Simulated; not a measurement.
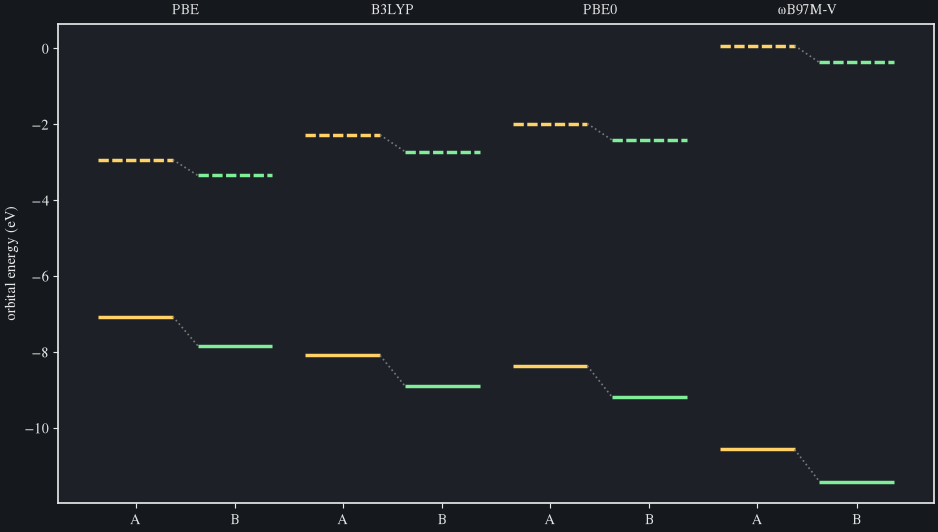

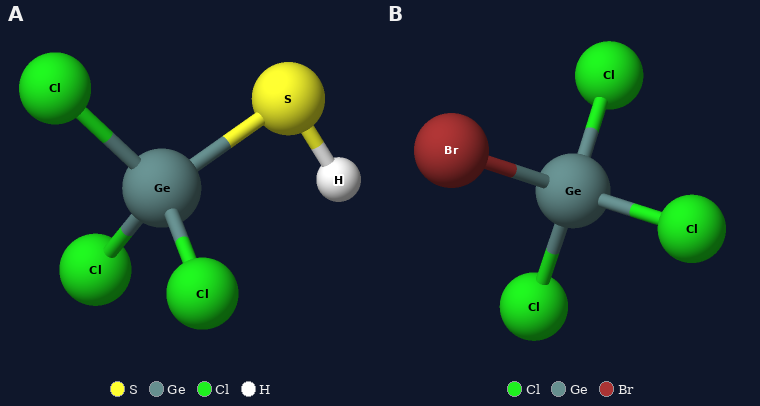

One change: A, GeHSCl₃ (SMILES [SH][Ge]([Cl])([Cl])[Cl]), becomes B, GeBrCl₃ (SMILES [Cl][Ge]([Cl])([Cl])[Br]). SH on Ge is replaced by Br. HOMO (solid) and LUMO (dashed) computed in def2-TZVPP at PBE0-D4/def2-TZVP geometries, both minima by their frequencies, gas phase. Empty levels above zero depend strongly on the basis.

> What does the change do to HOMO and LUMO?

PBE: the HOMO falls by 0.77 eV, the LUMO falls by 0.41 eV, and the separation goes from 4.13 to 4.49 eV. B3LYP: the HOMO falls by 0.81 eV, the LUMO falls by 0.44 eV, and the separation goes from 5.81 to 6.17 eV. PBE0: the HOMO falls by 0.82 eV, the LUMO falls by 0.44 eV, and the separation goes from 6.38 to 6.77 eV. ωB97M-V: the HOMO falls by 0.84 eV, the LUMO falls by 0.45 eV, and the separation goes from 10.64 to 11.04 eV.

> Do the functionals agree on the effect?

They agree on the direction for both levels; the HOMO shift lies between −0.84 and −0.77 eV and the LUMO shift between −0.45 and −0.41 eV, while the separations themselves differ by up to 6.6 eV between functionals.
